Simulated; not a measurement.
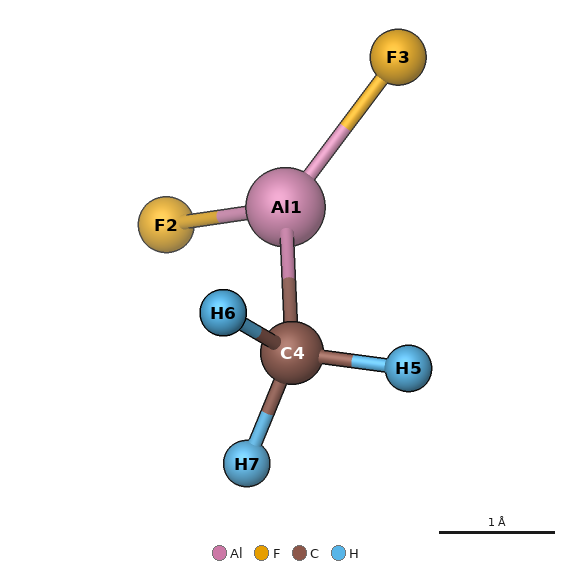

Orthographic view. Depth is shown by fading: the farther an atom, the more it takes the colour of the background. The computed structure is the end point of a PBE0-D4/def2-TZVP optimisation.

Write a Z-matrix (Å, degrees) in the order of the atom numbers, with these reference atoms: 2 to 1; 3 to 1, 2; 4 to 1, 2, 3; 5 to 4, 1, 2; 6 to 4, 5, 1; 7 to 4, 5, 6.

```
Al 
F    1   1.644
F    1   1.644   2   116.1
C    1   1.926   2   122.1   3   179.5
H    4   1.092   1   111.2   2   145.0
H    4   1.094   5   107.2   1  -120.6
H    4   1.092   5   108.9   6  -116.1
```

Timing: the PBE0-D4/def2-TZVP relaxation behind this (7 atoms in its input) took 22 s on 4 threads of AMD EPYC. The host was shared, and the program was a development build.
